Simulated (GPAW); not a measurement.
# What passes: Al chain with one Zn atom in line

The transmission of an Al chain with one Zn atom in line, at zero bias (PBE in GPAW, DZP basis). The grey steps count the channels that the perfect lead has open at each energy, the most that could pass. The atoms stand where they were built, without relaxation. Both spins are treated alike.

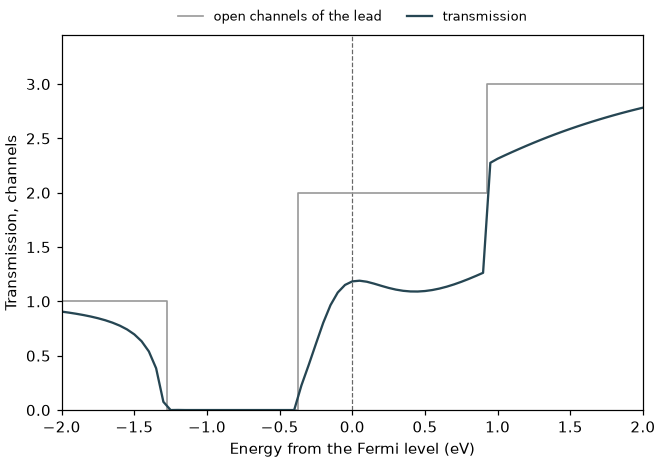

At the Fermi level the lead offers two channels for each spin, of which 1.18 get through. That makes a conductance of 1.18 G₀ (G₀ = 2e²/h) at low temperature; averaged over the energies that count at 500 K it is 1.15 G₀. The leads are straight, evenly spaced chains, which a free chain of such atoms needn't be.

Unless a measurement is named, the values are calculated.

Run time: 48 s on 1 thread of Arm Neoverse V2, shared host (GPAW, transmission, PBE, LCAO, Al12Zn, 13 atoms, k-mesh 1×1×3, basis dzp, transverse mesh 1×1).
